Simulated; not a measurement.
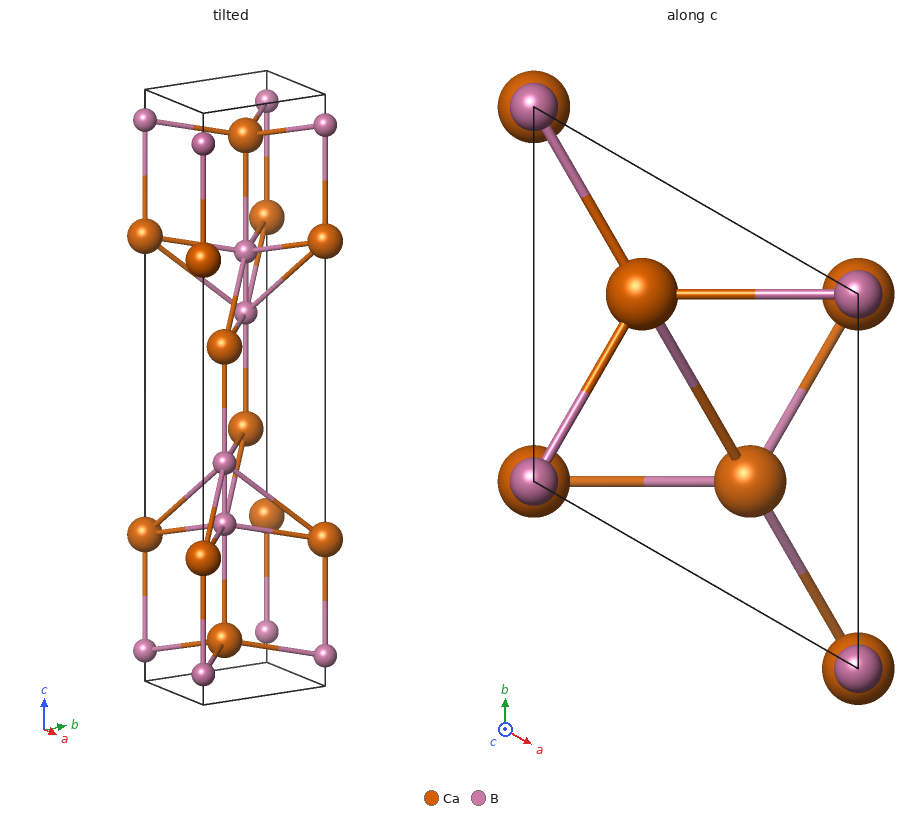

An orthographic ball-and-stick view of the structure, slightly off an axis and along the c axis. Lines trace the edges of the conventional unit cell. Cell: a = 4.56 Å, b = 4.56 Å, c = 14.81 Å, α = 90.00°, β = 90.00°, γ = 120.00°.

Starting structure: a random cell made by a generator, so it need not be a real form of the compound. Earlier steps of the study, as a rule a relaxation of our own, may have changed the cell and positions, so they can lie some per cent off the listed ones. The program was used for an electronic-structure calculation on it.

Explain the picture.

The solid is CaB. The structure has R-3m (No. 166) symmetry and a rhombohedral (trigonal R) lattice. Cell content: 6 Ca, 6 B, that is 6 formula units. Numbers of contacts at bonding distance: Ca 7 and B 8.

Theory: DFT PBE, scalar-relativistic, plane waves, PAW. Numerical settings: a basis cut at 420 eV, k-points about 0.14 Å⁻¹ apart, Gaussian smearing of 0.01 eV, no spin polarisation.

Does it come out as a metal, or with a gap?

A semiconductor at this level, with a gap of 0.28 eV, indirect.

Predict the Bader charges.

Ca +1.35 e; B -1.35 e.

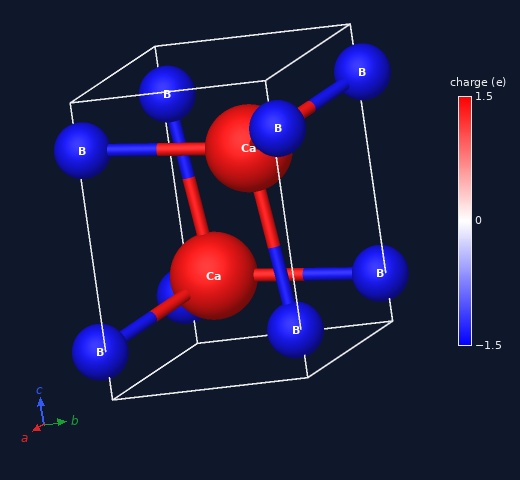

The atoms coloured by those charges. The run's cell of 4 atoms is drawn in a reduced setting, so axes and origin can differ from the first picture.

Can this geometry be taken as optimised?

Yes. All forces vanish to within 0.01 eV/Å. The pressure is 0.0 GPa, close to zero.

The PBE single point behind this (4 atoms in its input) took 2.6 min on one thread of Arm Neoverse N1, with a peak memory of 0.68 GiB. Launch command: `dft run input.yaml --threads 1 --pin off --max-ram 2560MiB --backend cpu --events-out ev --progress --plain --runs-dir out`. The host was shared, and the program was a development build.
